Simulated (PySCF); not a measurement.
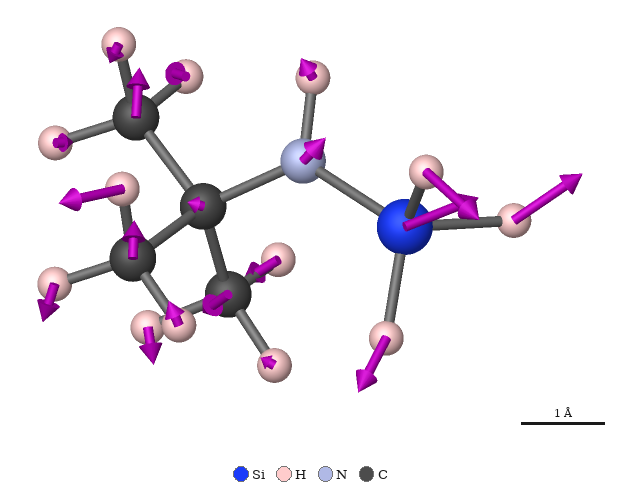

This is a relaxation of C4H13NSi. The starting structure is drawn; purple arrows show the displacements, 10 times their true length. The two geometries are superimposed by the best rigid fit.

The picture is a ball-and-stick view, seen at a tilt.

The start comes from GFN2-xTB. Its atoms were then displaced at random by about 0.03 Å.

Method: PBE0-D3(BJ)/def2-SVP geometry optimisation, gas phase (PySCF 2.14.0, density-fitted response routines). 

### What happened in the run?

After 6 geometry steps the energy has fallen by 58.9 kJ/mol. An H atom moves most after the best rigid fit: 0.11 Å. By element the largest moves are H 0.11 Å, Si 0.10 Å, C 0.06 Å, N 0.04 Å. Some distances before and after: H–Si 1.364 → 1.492 Å, C–H 1.156 → 1.102 Å, C–C 1.479 → 1.533 Å, C–N 1.414 → 1.467 Å. Bond angles that change, for instance: C–C–H 103.0° → 110.3°, H–Si–H 115.4° → 108.2°, H–C–H 102.2° → 108.5°. The run took 69 s on 1 thread of Arm Neoverse V1, with other jobs on the host.
